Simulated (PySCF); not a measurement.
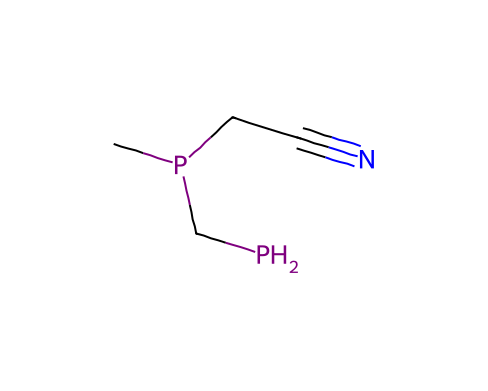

Structural formula above. The computed structure is the end point of a GFN2-xTB optimisation. No frequency run is at hand to confirm it as a minimum.

Describe the 3D structure.

Formula C4H9NP2. Its SMILES string is `CP(CP)CC#N`. It has no ring. Among its groups: nitrile. This geometry has C1 symmetry. Coordination: 3 C tetrahedral; 2 P trigonal pyramidal; 1 C linear.

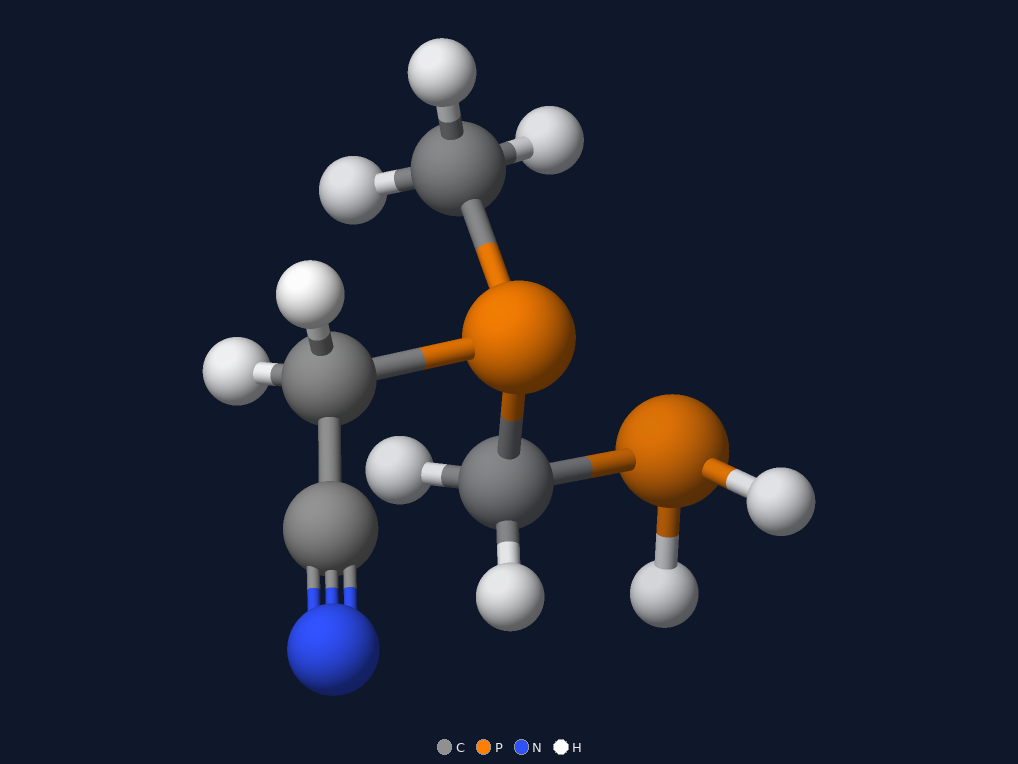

The TDDFT B3LYP/def2-SVPD run behind this (16 atoms in its input) took 1.8 min (wall time) on one thread (processor not recorded).
